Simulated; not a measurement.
# Run report: C$_{22}$H$_{14}$S (charge +1), geometry relaxation (part 3 of 4)

The same run, continued: C$_{22}$H$_{14}$S, charge +1, multiplicity 2; UKS r2SCAN-D4/def2-SVP. The geometry: r2SCAN-D4/def2-SVP start.

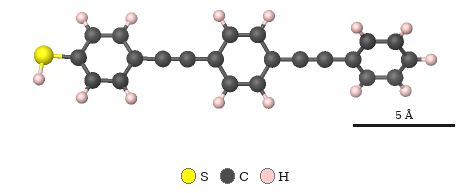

**Figure 1.** The geometry at step 14 of the log (ball-and-stick view, seen on its broad side).

### Trajectory as extended XYZ, continued
```
37
Properties=species:S:1:pos:R:3:forces:R:3 step=11 energy=-33833.84141
S     9.6881    0.4743    0.3271    0.0191   0.1904  -0.1803
C     7.9543    0.4228    0.1984   -0.0260   0.0199  -0.0369
C     7.2232    1.1810   -0.7551    0.1306  -0.0806   0.0679
C     5.8478    1.0757   -0.8117   -0.0524  -0.0443   0.0618
C     5.1484    0.2429    0.1108    0.2589  -0.0103   0.0498
C     3.7558    0.1644    0.0753   -0.5340  -0.0365  -0.0098
C     2.5209    0.0973    0.0495    0.1643   0.0063   0.0030
C     1.1181    0.0229    0.0251    0.1925   0.0165   0.0045
C     0.3848   -0.1034    1.2354   -0.0224   0.0341   0.1030
C    -0.9953   -0.1304    1.2147    0.0298  -0.0447   0.1164
C    -1.6958   -0.1206   -0.0201   -0.1568  -0.0082  -0.0016
C    -3.1010   -0.1919   -0.0425   -0.0469  -0.0032  -0.0032
C    -4.3324   -0.2545   -0.0628    0.1133   0.0033   0.0025
C    -5.7397   -0.3270   -0.0864   -0.4318  -0.0447  -0.0363
C    -6.5177    0.6338    0.6371    0.1256  -0.3964  -0.2558
C    -7.9066    0.5684    0.5925   -0.1850  -0.5289  -0.3823
C    -8.5452   -0.4714   -0.1341    0.6285   0.0239  -0.0064
C    -7.7794   -1.4390   -0.8385   -0.2410   0.5193   0.3931
C    -6.3902   -1.3614   -0.8362    0.0761   0.4286   0.2889
C    -0.9606   -0.0379   -1.2318    0.0242   0.0467  -0.1155
C     0.4150    0.0758   -1.2083   -0.0106  -0.0409  -0.1038
C     5.8913   -0.5031    1.0757   -0.1000   0.0573  -0.0970
C     7.2684   -0.4318    1.1032    0.0985   0.0786  -0.0308
H     9.9013    1.4119   -0.6387   -0.0351  -0.1871   0.1686
H     7.7415    1.8488   -1.4531   -0.0032  -0.0854   0.0812
H     5.2862    1.6590   -1.5487    0.0068  -0.0820   0.0620
H     0.9253   -0.1442    2.1839   -0.0033  -0.0125   0.0019
H    -1.5622   -0.1970    2.1462    0.0065   0.0160   0.0026
H    -6.0158    1.4287    1.1991    0.0135  -0.1070  -0.0576
H    -8.4997    1.3244    1.1196   -0.0020  -0.1209  -0.0502
H    -9.6371   -0.5269   -0.1531    0.0027  -0.0025   0.0022
H    -8.2737   -2.2513   -1.3833   -0.0183   0.1201   0.0459
H    -5.7905   -2.0997   -1.3793    0.0012   0.1093   0.0577
H    -1.5012   -0.0283   -2.1810    0.0080  -0.0139  -0.0026
H     0.9786    0.1730   -2.1391   -0.0043   0.0121  -0.0020
H     5.3646   -1.1557    1.7792   -0.0083   0.0801  -0.0610
H     7.8303   -1.0295    1.8310   -0.0187   0.0878  -0.0798
37
Properties=species:S:1:pos:R:3:forces:R:3 step=12 energy=-33833.89986
S     9.6886    0.4953    0.3415    0.0223   0.2070  -0.2390
C     7.9556    0.4326    0.2051   -0.0751  -0.0122  -0.0078
C     7.2312    1.1140   -0.8109    0.0590  -0.0912   0.1088
C     5.8541    1.0063   -0.8662   -0.0471  -0.0747   0.0913
C     5.1476    0.2454    0.1148    0.0614   0.0079   0.0134
C     3.7486    0.1648    0.0775    0.1425   0.0017   0.0037
C     2.5177    0.0968    0.0506   -0.1270  -0.0099  -0.0037
C     1.1177    0.0216    0.0253    0.0316   0.0083   0.0009
C     0.3822   -0.0950    1.2387   -0.0289   0.0065   0.0032
C    -0.9981   -0.1275    1.2171    0.0243  -0.0055   0.0056
C    -1.6996   -0.1227   -0.0212   -0.0459  -0.0010   0.0000
C    -3.1035   -0.1936   -0.0440    0.0713   0.0024  -0.0015
C    -4.3338   -0.2558   -0.0644   -0.0447  -0.0031   0.0004
C    -5.7428   -0.3278   -0.0878   -0.0566   0.0011  -0.0048
C    -6.5145    0.5581    0.7168    0.0840  -0.0974  -0.0395
C    -7.9022    0.4915    0.6742   -0.0761  -0.0710  -0.1218
C    -8.5357   -0.4711   -0.1342    0.0913   0.0075  -0.0059
C    -7.7805   -1.3617   -0.9205   -0.0900   0.0600   0.1249
C    -6.3927   -1.2859   -0.9169    0.0729   0.1021   0.0481
C    -0.9618   -0.0445   -1.2358    0.0245   0.0068  -0.0042
C     0.4146    0.0643   -1.2119   -0.0279  -0.0139  -0.0031
C     5.8846   -0.4253    1.1393   -0.0582   0.0697  -0.0954
C     7.2634   -0.3499    1.1717    0.0438   0.1015  -0.0970
H     9.9078    1.3511   -0.6990   -0.0403  -0.2040   0.2249
H     7.7543    1.7256   -1.5564   -0.0153  -0.0977   0.1064
H     5.2974    1.5296   -1.6526    0.0286  -0.0976   0.1142
H     0.9222   -0.1332    2.1875    0.0005   0.0039  -0.0004
H    -1.5654   -0.1852    2.1489    0.0006  -0.0001  -0.0016
H    -6.0113    1.3023    1.3464   -0.0212  -0.1374  -0.1001
H    -8.4955    1.1994    1.2666    0.0336  -0.1471  -0.0656
H    -9.6278   -0.5267   -0.1528   -0.0003  -0.0021   0.0014
H    -8.2781   -2.1258   -1.5307    0.0151   0.1505   0.0647
H    -5.7952   -1.9737   -1.5279   -0.0395   0.1350   0.0980
H    -1.5012   -0.0435   -2.1857    0.0007   0.0008   0.0014
H     0.9787    0.1594   -2.1426    0.0011  -0.0042   0.0003
H     5.3527   -1.0197    1.8912    0.0159   0.0955  -0.1107
H     7.8205   -0.8894    1.9484   -0.0307   0.1019  -0.1095
37
Properties=species:S:1:pos:R:3:forces:R:3 step=13 energy=-33833.93910
S     9.6876    0.5119    0.3492    0.0284   0.1450  -0.1921
C     7.9556    0.4398    0.2086   -0.0370  -0.0001   0.0201
C     7.2371    1.0447   -0.8555    0.0195  -0.0760   0.0720
C     5.8603    0.9361   -0.9085   -0.0011  -0.0491   0.0715
C     5.1482    0.2508    0.1197   -0.0130   0.0017  -0.0105
C     3.7496    0.1678    0.0806   -0.0848  -0.0084   0.0002
C     2.5162    0.0980    0.0524    0.1071   0.0043   0.0015
C     1.1174    0.0216    0.0261    0.0293  -0.0001   0.0003
C     0.3802   -0.0867    1.2400   -0.0119   0.0181   0.0022
C    -0.9991   -0.1230    1.2173    0.0097  -0.0100   0.0002
C    -1.6999   -0.1244   -0.0220   -0.0212  -0.0015   0.0005
C    -3.1022   -0.1950   -0.0454   -0.0072  -0.0012  -0.0030
C    -4.3332   -0.2569   -0.0660   -0.0394  -0.0019  -0.0012
C    -5.7428   -0.3283   -0.0895    0.0352   0.0058   0.0140
C    -6.5114    0.4852    0.7885   -0.0073  -0.0646  -0.0794
C    -7.9001    0.4260    0.7404    0.0014  -0.0893   0.0699
C    -8.5357   -0.4706   -0.1353    0.0023   0.0013   0.0125
C    -7.7839   -1.2970   -0.9872   -0.0047   0.0862  -0.0817
C    -6.3955   -1.2147   -0.9897   -0.0191   0.0602   0.0654
C    -0.9607   -0.0528   -1.2368    0.0095   0.0123   0.0007
C     0.4151    0.0532   -1.2125   -0.0110  -0.0152  -0.0009
C     5.8787   -0.3436    1.1909    0.0033   0.0454  -0.0640
C     7.2572   -0.2662    1.2255    0.0102   0.0825  -0.0860
H     9.9134    1.2890   -0.7464   -0.0342  -0.1479   0.1803
H     7.7650    1.5955   -1.6412    0.0034  -0.0502   0.0613
H     5.3087    1.3976   -1.7331   -0.0031  -0.0449   0.0597
H     0.9194   -0.1157    2.1897    0.0015  -0.0002  -0.0016
H    -1.5671   -0.1781    2.1487   -0.0021   0.0033   0.0000
H    -6.0065    1.1703    1.4774    0.0027  -0.0791  -0.0636
H    -8.4906    1.0657    1.4080    0.0325  -0.0869  -0.1241
H    -9.6279   -0.5267   -0.1526    0.0033   0.0015  -0.0023
H    -8.2841   -1.9924   -1.6727    0.0205   0.0891   0.1265
H    -5.8013   -1.8438   -1.6606   -0.0088   0.0779   0.0646
H    -1.4995   -0.0544   -2.1870   -0.0013  -0.0051  -0.0003
H     0.9803    0.1396   -2.1434    0.0016  -0.0001   0.0018
H     5.3426   -0.8802    1.9790   -0.0114   0.0474  -0.0502
H     7.8090   -0.7424    2.0433   -0.0030   0.0497  -0.0646
37
Properties=species:S:1:pos:R:3:forces:R:3 step=14 energy=-33833.97022
S     9.6847    0.5279    0.3547    0.0241   0.0928  -0.1250
C     7.9532    0.4513    0.2142   -0.0432  -0.0263  -0.0151
C     7.2402    0.9741   -0.8954    0.0273  -0.0294   0.0717
C     5.8633    0.8658   -0.9459   -0.0124  -0.0377   0.0455
C     5.1448    0.2545    0.1229    0.0366   0.0142   0.0093
C     3.7475    0.1693    0.0828    0.0629   0.0001   0.0043
C     2.5162    0.0981    0.0539   -0.0623  -0.0073  -0.0023
C     1.1183    0.0206    0.0270   -0.0049   0.0083   0.0012
C     0.3789   -0.0674    1.2419    0.0002  -0.0093  -0.0086
C    -0.9998   -0.1101    1.2179   -0.0001   0.0063   0.0025
C    -1.7000   -0.1262   -0.0222   -0.0088   0.0022   0.0014
C    -3.1011   -0.1973   -0.0462    0.0268  -0.0006  -0.0018
C    -4.3320   -0.2592   -0.0667   -0.0702  -0.0062  -0.0001
C    -5.7402   -0.3304   -0.0897   -0.0253   0.0089  -0.0094
C    -6.5060    0.3990    0.8641    0.0125  -0.1290  -0.0839
C    -7.8943    0.3316    0.8283    0.0172  -0.0699  -0.2858
C    -8.5352   -0.4715   -0.1350    0.1398   0.0186  -0.0069
C    -7.7860   -1.2027   -1.0773    0.0090   0.0641   0.2954
C    -6.3974   -1.1296   -1.0681   -0.0090   0.1181   0.0947
C    -0.9589   -0.0682   -1.2372   -0.0001  -0.0094  -0.0031
C     0.4168    0.0328   -1.2130    0.0005   0.0021   0.0079
C     5.8705   -0.2609    1.2371   -0.0265   0.0286  -0.0384
C     7.2483   -0.1783    1.2745    0.0195   0.0516  -0.0669
H     9.9168    1.2168   -0.7932   -0.0244  -0.0905   0.1219
H     7.7737    1.4653   -1.7158   -0.0046  -0.0411   0.0550
H     5.3151    1.2698   -1.8023    0.0066  -0.0438   0.0527
H     0.9171   -0.0832    2.1924   -0.0001   0.0069  -0.0020
H    -1.5689   -0.1541    2.1493    0.0002   0.0012  -0.0025
H    -5.9973    1.0234    1.6056    0.0043  -0.0725  -0.0642
H    -8.4811    0.9261    1.5331   -0.0420  -0.0758   0.0294
H    -9.6273   -0.5257   -0.1534   -0.0028  -0.0038   0.0031
H    -8.2869   -1.8524   -1.7994   -0.0490   0.0729  -0.0343
H    -5.8049   -1.6986   -1.7916   -0.0037   0.0731   0.0618
H    -1.4967   -0.0825   -2.1880    0.0006   0.0011   0.0031
H     0.9832    0.1061   -2.1443    0.0008  -0.0062   0.0021
H     5.3287   -0.7383    2.0593    0.0075   0.0419  -0.0648
H     7.7967   -0.5959    2.1256   -0.0069   0.0459  -0.0476
37
Properties=species:S:1:pos:R:3:forces:R:3 step=15 energy=-33833.99764
S     9.6845    0.5449    0.3602    0.0173   0.0630  -0.1157
C     7.9538    0.4566    0.2158   -0.0687   0.0102   0.0095
C     7.2453    0.9112   -0.9263    0.0194  -0.0626   0.1019
C     5.8686    0.8016   -0.9758   -0.0156  -0.0414   0.0966
C     5.1438    0.2608    0.1269    0.0702  -0.0024   0.0022
C     3.7471    0.1730    0.0858    0.0450   0.0020   0.0048
C     2.5156    0.0999    0.0560   -0.0518  -0.0046  -0.0016
C     1.1180    0.0211    0.0284    0.0073  -0.0015   0.0000
C     0.3767   -0.0487    1.2434   -0.0069   0.0150  -0.0017
C    -1.0018   -0.0927    1.2183    0.0071  -0.0099   0.0040
C    -1.7006   -0.1279   -0.0226   -0.0209  -0.0007   0.0009
C    -3.1012   -0.1988   -0.0473    0.0365   0.0007  -0.0011
C    -4.3323   -0.2603   -0.0682   -0.0308  -0.0014  -0.0013
C    -5.7385   -0.3305   -0.0914   -0.0919  -0.0123   0.0038
C    -6.5021    0.3158    0.9231    0.0369  -0.0702  -0.1689
C    -7.8899    0.2597    0.8806   -0.1141  -0.1137  -0.0183
C    -8.5342   -0.4706   -0.1365    0.1240  -0.0023   0.0064
C    -7.7878   -1.1322   -1.1305   -0.1268   0.1067   0.0094
C    -6.4007   -1.0496   -1.1280    0.0245   0.0806   0.1606
C    -0.9575   -0.0890   -1.2373    0.0065   0.0124  -0.0029
C     0.4181    0.0121   -1.2127   -0.0046  -0.0115   0.0020
C     5.8652   -0.1845    1.2743   -0.0105   0.0521  -0.1127
C     7.2428   -0.1006    1.3122    0.0203   0.0515  -0.0956
H     9.9213    1.1486   -0.8326   -0.0175  -0.0677   0.1070
H     7.7829    1.3485   -1.7722    0.0146  -0.0189   0.0135
H     5.3244    1.1494   -1.8574   -0.0099  -0.0194   0.0193
H     0.9136   -0.0464    2.1948   -0.0014   0.0012  -0.0029
H    -1.5721   -0.1233    2.1494    0.0001   0.0027  -0.0014
H    -5.9903    0.8745    1.7118    0.0175  -0.0491  -0.0339
H    -8.4779    0.7735    1.6535    0.0697  -0.0988  -0.1647
H    -9.6265   -0.5260   -0.1536    0.0059   0.0034  -0.0019
H    -8.2965   -1.7007   -1.9214    0.0570   0.1049   0.1717
H    -5.8105   -1.5530   -1.8990    0.0109   0.0505   0.0369
H    -1.4940   -0.1160   -2.1885    0.0003  -0.0048   0.0005
H     0.9860    0.0686   -2.1442   -0.0008  -0.0020   0.0028
H     5.3197   -0.6093    2.1198   -0.0234   0.0157  -0.0020
H     7.7871   -0.4600    2.1908    0.0044   0.0227  -0.0270
37
Properties=species:S:1:pos:R:3:forces:R:3 step=16 energy=-33834.02043
S     9.6837    0.5634    0.3653    0.0205   0.0722  -0.1616
C     7.9535    0.4681    0.2197   -0.0955  -0.0205  -0.0078
C     7.2507    0.8425   -0.9562    0.0722  -0.0372   0.0896
C     5.8742    0.7318   -1.0042   -0.0620  -0.0444   0.0829
C     5.1436    0.2651    0.1296    0.0827   0.0099   0.0085
C     3.7471    0.1754    0.0881   -0.0293  -0.0029   0.0020
C     2.5146    0.1008    0.0579    0.0285  -0.0003   0.0005
C     1.1173    0.0210    0.0297    0.0226   0.0044  -0.0005
C     0.3742   -0.0271    1.2450   -0.0105   0.0030  -0.0008
C    -1.0039   -0.0761    1.2189    0.0109  -0.0025   0.0028
C    -1.7014   -0.1291   -0.0224   -0.0268  -0.0008  -0.0001
C    -3.1012   -0.2007   -0.0477    0.0146  -0.0006  -0.0009
C    -4.3327   -0.2626   -0.0686   -0.0031  -0.0015   0.0007
C    -5.7380   -0.3328   -0.0915   -0.1323  -0.0002  -0.0083
C    -6.4988    0.2251    0.9782    0.1077  -0.0987  -0.1089
C    -7.8861    0.1625    0.9414   -0.0344  -0.1272  -0.2230
C    -8.5343   -0.4718   -0.1370    0.1660   0.0134  -0.0010
C    -7.7919   -1.0360   -1.1933   -0.0539   0.1216   0.2291
C    -6.4048   -0.9604   -1.1852    0.0964   0.1021   0.1197
C    -0.9568   -0.1072   -1.2370    0.0105   0.0028  -0.0030
C     0.4189   -0.0096   -1.2122   -0.0091  -0.0061   0.0009
C     5.8595   -0.1023    1.3092   -0.0749   0.0302  -0.0804
C     7.2367   -0.0151    1.3484    0.0599   0.0621  -0.0900
H     9.9275    1.0741   -0.8708   -0.0253  -0.0720   0.1551
H     7.7940    1.2185   -1.8305   -0.0229  -0.0404   0.0860
H     5.3337    1.0184   -1.9120    0.0196  -0.0348   0.0787
H     0.9099   -0.0085    2.1969   -0.0011   0.0039  -0.0040
H    -1.5752   -0.0929    2.1498   -0.0001   0.0004  -0.0029
H    -5.9827    0.7098    1.8155   -0.0278  -0.0732  -0.1268
H    -8.4687    0.6066    1.7529   -0.0325  -0.0301  -0.0227
H    -9.6263   -0.5257   -0.1550   -0.0052  -0.0022   0.0016
H    -8.3010   -1.5348   -2.0221   -0.0377   0.0265   0.0163
H    -5.8165   -1.3901   -2.0045   -0.0367   0.0691   0.1232
H    -1.4920   -0.1497   -2.1884    0.0008   0.0006   0.0044
H     0.9882    0.0305   -2.1437   -0.0005  -0.0037   0.0044
H     5.3080   -0.4673    2.1821    0.0259   0.0407  -0.0895
H     7.7770   -0.3137    2.2538   -0.0170   0.0362  -0.0744
37
Properties=species:S:1:pos:R:3:forces:R:3 step=18 energy=-33834.05774
S     9.6786    0.5897    0.3679    0.0290   0.0435  -0.1248
C     7.9490    0.4821    0.2213   -0.0009  -0.0213  -0.0050
C     7.2572    0.7193   -0.9927    0.0085  -0.0064   0.0269
C     5.8805    0.6085   -1.0374   -0.0005  -0.0059   0.0197
C     5.1418    0.2738    0.1338    0.0004   0.0052   0.0016
C     3.7459    0.1812    0.0923   -0.0541  -0.0046   0.0014
C     2.5134    0.1044    0.0616    0.0411   0.0010   0.0013
C     1.1171    0.0226    0.0327    0.0174   0.0037   0.0000
C     0.3711    0.0045    1.2473   -0.0097   0.0044   0.0000
C    -1.0062   -0.0524    1.2199    0.0095  -0.0033   0.0048
C    -1.7019   -0.1305   -0.0215   -0.0161  -0.0017   0.0000
C    -3.1004   -0.2031   -0.0477   -0.0115  -0.0019  -0.0010
C    -4.3322   -0.2654   -0.0691    0.0342  -0.0003   0.0013
C    -5.7366   -0.3357   -0.0925   -0.0037   0.0111  -0.0081
C    -6.4892    0.0625    1.0468    0.0088  -0.0286  -0.0165
C    -7.8766   -0.0006    1.0123    0.0292  -0.0471  -0.0809
C    -8.5290   -0.4732   -0.1388   -0.0156   0.0055  -0.0035
C    -7.7957   -0.8763   -1.2675    0.0266   0.0472   0.0888
C    -6.4085   -0.8022   -1.2562    0.0053   0.0173   0.0247
C    -0.9546   -0.1327   -1.2351    0.0088   0.0051  -0.0047
C     0.4209   -0.0400   -1.2096   -0.0083  -0.0068  -0.0006
C     5.8472    0.0410    1.3500   -0.0091   0.0027  -0.0121
C     7.2242    0.1330    1.3902    0.0000   0.0277  -0.0308
H     9.9337    0.9518   -0.9156   -0.0221  -0.0416   0.1218
H     7.8073    0.9907   -1.8995   -0.0087  -0.0203   0.0555
H     5.3479    0.7917   -1.9750    0.0039  -0.0200   0.0480
H     0.9048    0.0493    2.1995    0.0002   0.0018  -0.0026
H    -1.5791   -0.0506    2.1499   -0.0012  -0.0007  -0.0016
H    -5.9686    0.4249    1.9392   -0.0072  -0.0372  -0.0835
H    -8.4546    0.3151    1.8853   -0.0196  -0.0165  -0.0358
H    -9.6212   -0.5266   -0.1571   -0.0010  -0.0027   0.0013
H    -8.3108   -1.2464   -2.1582   -0.0243   0.0159   0.0301
H    -5.8257   -1.1097   -2.1305   -0.0125   0.0360   0.0823
H    -1.4880   -0.1948   -2.1864   -0.0006   0.0013   0.0025
H     0.9922   -0.0247   -2.1406    0.0004  -0.0018   0.0030
H     5.2894   -0.2221    2.2534    0.0081   0.0196  -0.0563
H     7.7566   -0.0593    2.3273   -0.0043   0.0197  -0.0470
```

The r2SCAN-D4/def2-SVP relaxation behind this (37 atoms in its input) took 3.3 min of wall time on one NVIDIA H100 GPU, with 2 threads of AMD EPYC 7R13. The command was `dft run in.yaml --threads 2 --pin off --events-out ev --progress --plain --max-ram 32768MiB --backend cuda --devices 0, --max-vram 18GiB`. The host and GPU were shared, so the time is rough. The program was a development build.
